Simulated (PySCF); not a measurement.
# NMR shielding calculation, with input and output: C$_{5}$H$_{8}$

System: C$_{5}$H$_{8}$.
Method: GIAO B3LYP/pcSseg-1 NMR shielding, non-relativistic, gas phase (PySCF 2.14.0).

The geometry comes from this level: GFN2-xTB, MD frame at 2599.5 fs, 500 K. Figures and captions count atoms from 1; the log counts them from 0 in places.

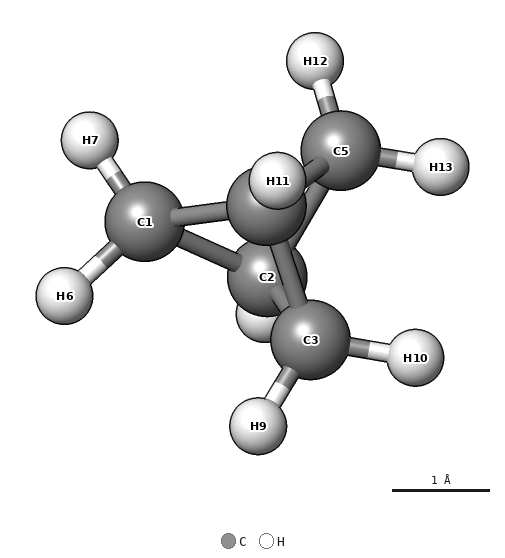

*The input geometry (ball-and-stick view, seen at a tilt; atoms are numbered from 1 in the order of the input).*

Bond lengths as drawn: C–C 1.50 to 1.61 Å and C–H 1.04 to 1.15 Å.

## The input
```
{"job": {"kind": "nmr", "xc": "B3LYP", "basis": "pcSseg-1", "pop": false}, "charge": 0, "multiplicity": 1}
C      0.183255     1.696178     1.211065
C     -0.173865     2.850444     0.144212
C     -1.527948     2.932272     0.787087
C     -1.282604     1.418581     0.712220
C     -0.815838     1.644430    -0.714314
H      0.425392     2.076499     2.266089
H      0.894207     0.945754     1.110392
H      0.472513     3.620522    -0.163837
H     -1.610067     3.416953     1.770335
H     -2.246762     3.359553     0.073121
H     -2.044688     0.759436     1.038404
H     -0.063769     1.027913    -1.228036
H     -1.486458     2.051553    -1.404724
```

The first line tells a small driver script what to run in PySCF; the rest is the geometry in Å.

Launched with:
```bash
OMP_NUM_THREADS=1 python <driver script> task.json out
```

## The program's output
```
coarse grid: 10392 points
cycle   1  E = -195.1342713886  dE =  7.164e-01  |g| = 3.576e-01  |ddm| = 3.121e+00
cycle   2  E = -195.1101965925  dE =  2.407e-02  |g| = 4.851e-01  |ddm| = 7.561e-01
cycle   3  E = -195.1701866411  dE = -5.999e-02  |g| = 3.288e-02  |ddm| = 4.584e-01
cycle   4  E = -195.1703529022  dE = -1.663e-04  |g| = 1.414e-02  |ddm| = 3.861e-02
cycle   5  E = -195.1703890855  dE = -3.618e-05  |g| = 6.369e-03  |ddm| = 1.517e-02
cycle   6  E = -195.1703986917  dE = -9.606e-06  |g| = 4.299e-04  |ddm| = 4.655e-03
final grid: 99016 points
cycle   7  E = -195.2136412181  dE = -3.303e-05  |g| = 6.527e-03  |ddm| = 2.461e-02
cycle   8  E = -195.2136309123  dE =  1.031e-05  |g| = 9.262e-03  |ddm| = 1.365e-02
cycle   9  E = -195.2136520983  dE = -2.119e-05  |g| = 2.803e-04  |ddm| = 8.111e-03
cycle  10  E = -195.2136521113  dE = -1.293e-08  |g| = 1.533e-04  |ddm| = 4.094e-04
cycle  11  E = -195.2136521164  dE = -5.127e-09  |g| = 3.734e-05  |ddm| = 1.296e-04
cycle  12  E = -195.2136521167  dE = -3.116e-10  |g| = 5.523e-06  |ddm| = 3.056e-05
```

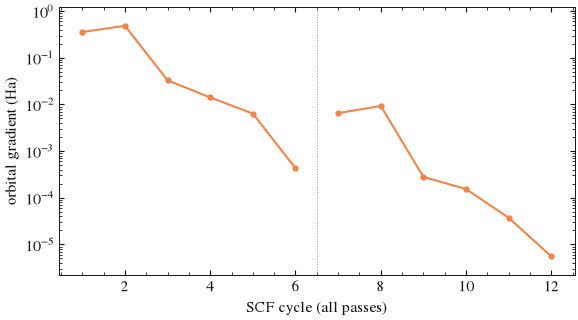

*Convergence of the self-consistent field: orbital gradient against the SCF cycle. The dotted line marks the change from a coarse to the final integration grid.*

The first 6 cycles use a coarse grid, the final grid takes over at cycle 7, and the field converges after 12 cycles in all.

```
converged SCF energy = -195.2136521167

GIAO shielding tensors (ppm)
atom      isotropic    diamagn.    paramagn.     s11        s22        s33       span
  0 C      121.241     240.598    -119.357    108.536    115.299    139.888     31.352
  1 C      140.476     258.882    -118.407    127.479    132.189    161.759     34.280
  2 C      131.160     263.097    -131.936    112.043    128.584    152.854     40.811
  3 C      148.481     230.510     -82.029    131.865    144.421    169.158     37.293
  4 C      128.416     237.111    -108.695    120.089    125.178    139.982     19.894
  5 H       28.399      27.843       0.556     24.893     26.541     33.763      8.870
  6 H       30.113      31.605      -1.492     26.478     28.892     34.968      8.490
  7 H       29.933      34.255      -4.322     25.642     26.011     38.145     12.503
  8 H       29.682      31.487      -1.804     25.741     27.705     35.600      9.859
  9 H       30.061      31.868      -1.807     25.920     28.538     35.725      9.805
 10 H       29.881      28.920       0.961     25.262     25.689     38.693     13.431
 11 H       29.369      28.979       0.391     25.491     27.308     35.309      9.818
 12 H       30.984      30.490       0.494     27.378     29.099     36.474      9.096
```

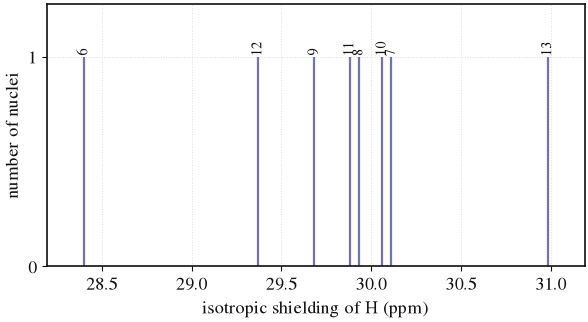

*Isotropic shieldings of the hydrogen nuclei in this fixed geometry, labelled by atom number; shielding grows to the right, so chemical shift grows to the left.*

The least shielded is H6 (28.4 ppm), the most shielded H13 (31.0 ppm).

## Results in brief

- outcome: converged
- total energy: −195.213652 hartree
- HOMO: −8.08 eV
- LUMO: 1.51 eV
- dipole moment: 0.19 D
- isotropic shielding, C: 121.2 to 148.5 ppm
- isotropic shielding, H: 28.4 to 31.0 ppm
- hardware: 1 CPU thread, shared host
- wall time: 14 s
- peak memory: 0.59 GiB

Hardware: one thread of Arm Neoverse N1. The machine was shared with other jobs.
